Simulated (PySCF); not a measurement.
# C8H21InTe (In(TeMe2)Et3): what the fields show

```yaml
atoms:
  - { symbol: In, position_ang: [-0.1888, 0.2879, -0.8217] }
  - { symbol: Te, position_ang: [-0.9518, -0.5260, 2.0230] }
  - { symbol: C, position_ang: [0.7320, 0.4064, 2.9747] }
  - { symbol: C, position_ang: [-0.0121, -2.4463, 1.8271] }
  - { symbol: H, position_ang: [1.6120, 0.2950, 2.3294] }
  - { symbol: H, position_ang: [0.8994, -0.0495, 3.9583] }
  - { symbol: H, position_ang: [0.4903, 1.4710, 3.0893] }
  - { symbol: H, position_ang: [0.9618, -2.3154, 1.3392] }
  - { symbol: H, position_ang: [0.0997, -2.9095, 2.8151] }
  - { symbol: H, position_ang: [-0.6623, -3.0623, 1.1922] }
  - { symbol: C, position_ang: [1.9978, 0.1481, -0.5498] }
  - { symbol: C, position_ang: [2.7475, -0.0314, -1.8665] }
  - { symbol: H, position_ang: [2.2192, -0.6980, 0.1247] }
  - { symbol: H, position_ang: [2.3491, 1.0559, -0.0302] }
  - { symbol: H, position_ang: [3.8413, -0.1125, -1.7295] }
  - { symbol: H, position_ang: [2.4264, -0.9407, -2.4017] }
  - { symbol: H, position_ang: [2.5795, 0.8145, -2.5539] }
  - { symbol: C, position_ang: [-1.1039, 2.2866, -0.7972] }
  - { symbol: C, position_ang: [-0.7181, 3.1360, 0.4072] }
  - { symbol: H, position_ang: [-2.1994, 2.1759, -0.8585] }
  - { symbol: H, position_ang: [-0.8001, 2.7913, -1.7308] }
  - { symbol: H, position_ang: [-1.1318, 4.1596, 0.3611] }
  - { symbol: H, position_ang: [-1.0862, 2.6988, 1.3525] }
  - { symbol: H, position_ang: [0.3753, 3.2381, 0.5112] }
  - { symbol: C, position_ang: [-1.2064, -1.4128, -1.7828] }
  - { symbol: C, position_ang: [-2.6154, -1.6862, -1.2721] }
  - { symbol: H, position_ang: [-0.5684, -2.3060, -1.6719] }
  - { symbol: H, position_ang: [-1.2359, -1.1988, -2.8652] }
  - { symbol: H, position_ang: [-3.1119, -2.5187, -1.8034] }
  - { symbol: H, position_ang: [-2.6295, -1.9558, -0.2004] }
  - { symbol: H, position_ang: [-3.2707, -0.8057, -1.3757] }
```

Geometry: PBE0-D3(BJ)/def2-SVP; core potentials replace the inner electrons of In and Te.

The calculation used B3LYP/def2-SVPD, SCF density, gas phase, scalar-relativistic core potentials on the heavy atoms (PySCF 2.14.0).

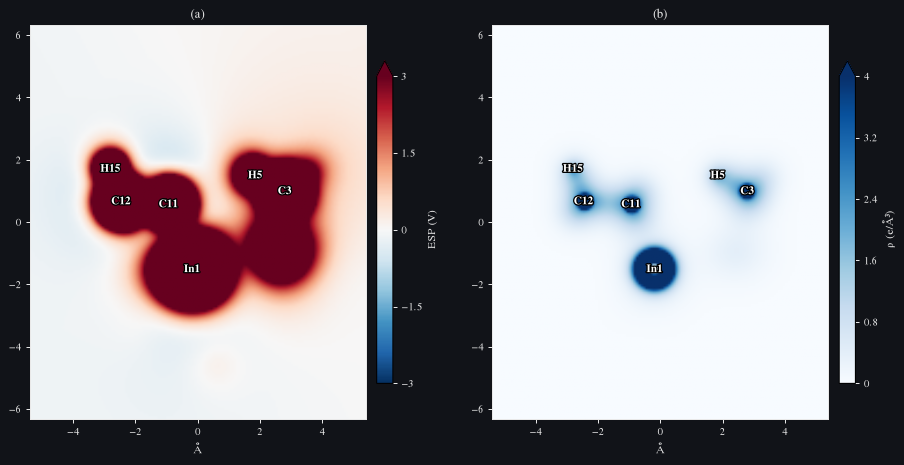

Figure 1. (a) electrostatic potential; (b) electron density on the plane of atoms C11, C12 and H15.

What does the map show?

Answer. The plane passes through In, C and H nuclei. C–C (1.53 Å): the density is about 1.6 e/Å³ at the midpoint. C–In (2.21 Å): ρ is about 0.6 e/Å³ halfway. C–H (1.10 Å): ρ at the midpoint is about 1.9 e/Å³. In this plane, outside the dense part of the molecule, the potential is most negative (−0.4 V) near C11.

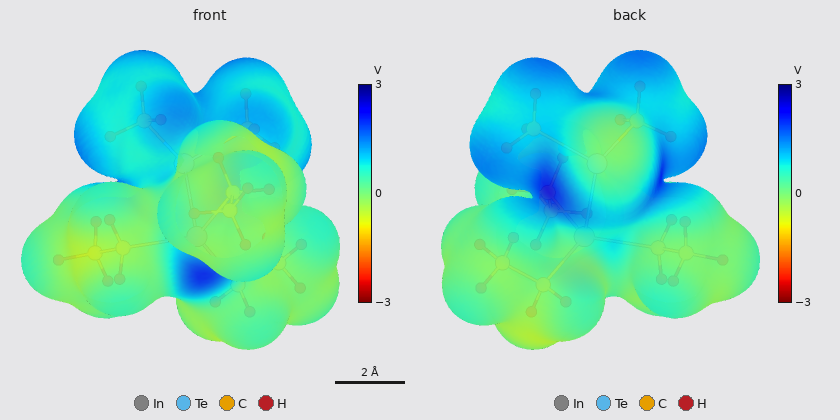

Figure 2. The molecular electrostatic potential painted on the density surface at 0.004 e/bohr³, seen from the front and from behind; red is negative and blue positive.

Describe the electrostatic potential map.

Answer. The most negative region (about −0.5 V, or −12 kcal/mol for a unit charge) lies over C18 and C25, the most positive (about +2.0 V, or +46 kcal/mol for a unit charge) over In1 and Te2.

What dipole moment does the calculation give?

Answer. Its dipole moment is 3.13 D.

The TDDFT B3LYP/def2-SVPD run behind this (31 atoms in its input) took 91 s of wall time on 2 threads of AMD EPYC 9R45, with a peak memory of 3.1 GiB. The host was shared, so the time is rough.
